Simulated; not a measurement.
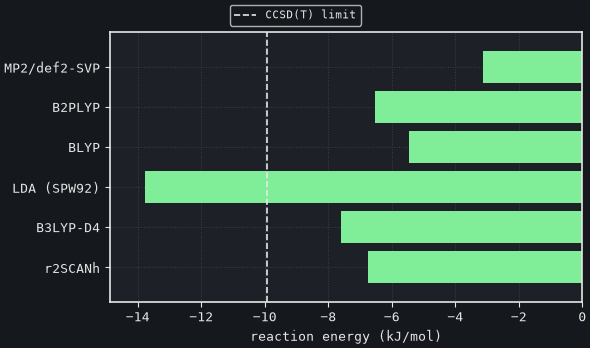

Electronic reaction energy of InCl₃ ([Cl][In]([Cl])[Cl]) + H₂Se ([SeH2]) → InHSeCl₂ ([Cl][In]([Cl])[SeH]) + HCl (Cl) (SMILES in brackets) at several levels (functionals in def2-TZVPP unless a basis is named), isolated molecules at PBE0-D4 triple-zeta geometries, minima by their frequencies, no zero-point or thermal terms. The line is frozen-core CCSD(T) at the basis limit (MP2 extrapolated from triple and quadruple zeta, plus CCSD(T) less MP2 in a smaller set). B2PLYP holds a correlation term that converges slowly with the basis, so part of the distance to the limit is basis error. No dispersion term is added to B2PLYP, BLYP and r2SCANh. The distance of MP2/def2-SVP to the limit includes basis error. Core potentials past Kr.

**What range do the values span, the line included?**

From −13.8 kJ/mol (LDA (SPW92)) to −3.1 kJ/mol (MP2/def2-SVP).

**What do zero-point energy and temperature add?**

Zero-point change 0.6 kJ/mol; at 298.15 K and 1 bar the CCSD(T) limit plus thermal terms gives an enthalpy of reaction of −8.2 and a free energy of −10.0 kJ/mol (harmonic PBE0-D4 modes, ideal gas).

Note: no scalar relativity up to krypton; outer-core shells are correlated without core-valence functions, which makes the correlated values less sure; spin-orbit coupling is left out, and with In it can shift these values.
